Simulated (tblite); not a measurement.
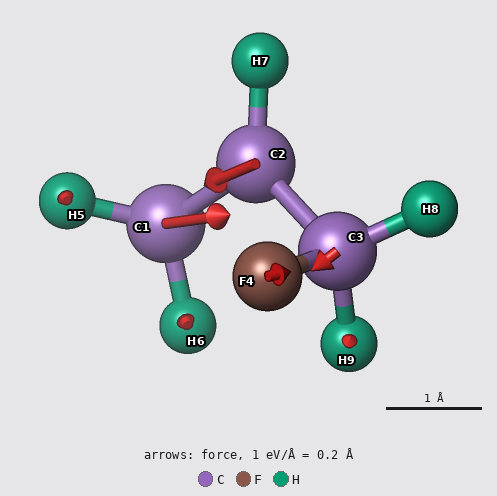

Starting geometry of C3H5F (charge +1, multiplicity 2) with the computed forces as red arrows. A ball-and-stick model, seen from a free direction.

The calculation used tblite, GFN2-xTB geometry optimisation, gas phase. 

Q: What follows when this structure is relaxed?

A: It isn't relaxed: the largest force vector, on C1, is 5.80 eV/Å. The final displacements have little in common with the starting forces (cosine between the two patterns 0.16). The energy falls by 34.2 kcal/mol in 63 geometry steps. The atom that moves furthest after the best rigid fit is H9 (1.05 Å). Largest moves by element: H 1.05 Å, F 0.98 Å, C 0.41 Å. Near-neighbour distances that change, for instance: C1–C2 1.504 → 1.347 Å, C3–F4 1.411 → 1.342 Å, C1–H6 1.106 → 1.088 Å, C2–C3 1.485 → 1.470 Å. Among the angles between lasting bonds that change: C2–C1–H6 110.8° → 122.4°, C3–C2–H7 123.6° → 114.0°, C2–C3–F4 104.8° → 114.0°. Groups turn about C2–C3 by about 80°. The run took 0.15 s on 1 thread of Arm Neoverse V2, with other jobs on the host.
